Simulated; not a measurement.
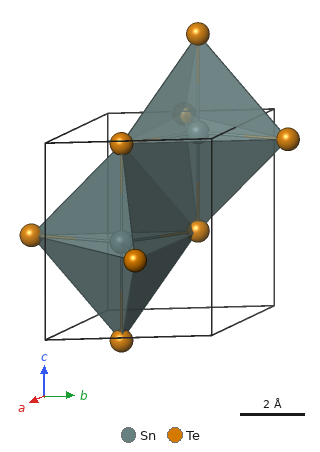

Crystalline SnTe (built on the BeO-186 type type), before the relaxation. Style: polyhedral. Shown: the cell of the calculation, slightly off an axis.

Theory: DFT, r2SCAN+rVV10, plane waves, PAW.

The input:
```yaml
crystal:
  lattice:
    - [5.3283770076, 3.4e-09, 0.0]
    - [-2.6641885067, 4.6145098478, 0.0]
    - [0.0, 0.0, 6.3520655666]
  atoms:
    - { symbol: Sn, position: [0.3333333333, 0.6666666667, -0.0611010973] }
    - { symbol: Sn, position: [0.6666666667, 0.3333333333, 0.4388989027] }
    - { symbol: Te, position: [0.3333333333, 0.6666666667, 0.4386010973] }
    - { symbol: Te, position: [0.6666666667, 0.3333333333, 0.9386010973] }
kpoints:
  mp_grid: { grid: [6, 6, 4] }
hamiltonian:
  xc: r2scan
  dispersion: rvv10
scf:
  occupations: { method: fermi_dirac, width: 0.03 }
relax:
  f_tol: 0.01
  cell: {}
  max_steps: 120
```

Run as
```bash
dft run input.yaml --threads 2 --pin off --max-ram 2211MiB --backend cpu --events-out ev --progress --plain --runs-dir out
```

What does the optimiser find from here?

Answer. The largest moves relative to the cell, 0.070 Å, are those of Sn1, Sn2, Te3 and Te4. Te3 goes along −c. Largest moves by element: Te 0.070 Å, Sn 0.070 Å. The drawn cell changes as follows: a = b 5.328 → 5.357 Å (+0.5 %), c 6.352 → 6.414 Å (+1.0 %); the volume changes by +2.1 %. Among the contacts that change: Sn1–Te3 3.178 → 3.350 Å, Sn1–Te3 (another image) 3.174 → 3.064 Å, Sn1–Te4 3.076 → 3.096 Å. Among the angles between lasting bonds that change: Sn1–Te3–Sn2 90.0° → 92.6°, Te3–Sn1–Te4 90.0° → 87.4°, Te3–Sn1–Te4 90.0° → 92.6°. The space group (tolerance 0.01 Å) goes from P6_3/mmc (No. 194) to P6_3mc (No. 186). After 15 accepted moves (17 points after the start) the energy has fallen by 1.4 meV per atom. The pressure goes from 0.51 to 0.00 GPa. The line search rejected the trial step at point 13 of the run. The SCF was repeated once at an unchanged geometry on a basis and grid sized afresh for the cell, which shifted the energy by less than 0.05 meV per atom at most. Cost: 110 s on 2 threads of AMD EPYC 9R45 96-Core Processor (Zen 5), on a shared host, peak memory 0.96 GiB.

Step by step:

```
step  E − E(0), meV/atom  largest force component, eV/Å  pressure, GPa  volume, Å³/atom                      note
   0                0.00                         0.0001           0.51           39.046                          
   1               -0.75                         0.0005          -0.18           39.816                          
   2               -0.87                         0.0004           0.00           39.616                          
   3               -0.87                         0.0004           0.00           39.611                          
   4               -0.87                         0.0005           0.00           39.610                          
   5               -0.87                         0.0005           0.00           39.610                          
   6               -0.87                         0.0010           0.00           39.610                          
   7               -0.88                         0.0019           0.00           39.611                          
   8               -0.89                         0.0038           0.00           39.613                          
   9               -0.94                         0.0071           0.01           39.619                          
  10               -1.13                         0.0091           0.04           39.640                          
  11               -1.15                         0.0101           0.02           39.670                          
  12               -1.27                         0.0083           0.01           39.737                          
  13               -0.66                         0.0541           0.13           39.965                  rejected
  14               -1.32                         0.0060          -0.02           39.809                          
  15               -1.32                         0.0056           0.04           39.830                          
  16               -1.35                         0.0004           0.00           39.847                          
  17               -1.39                         0.0005           0.00           39.847  same geometry, new basis
```

The structure at the end:

```xyz
4
Lattice="5.3567 0.0000 0.0000 -2.6784 4.6391 0.0000 0.0000 0.0000 6.4140" Properties=species:S:1:pos:R:3 pbc="T T T"
Sn    0.0000    3.0927    6.0924
Sn    2.6784    1.5464    2.8854
Te    0.0000    3.0927    2.7428
Te    2.6784    1.5464    5.9498
```

The end point in the same view:

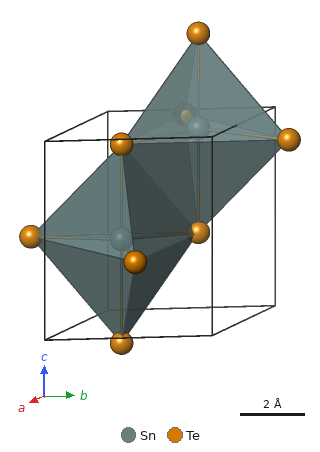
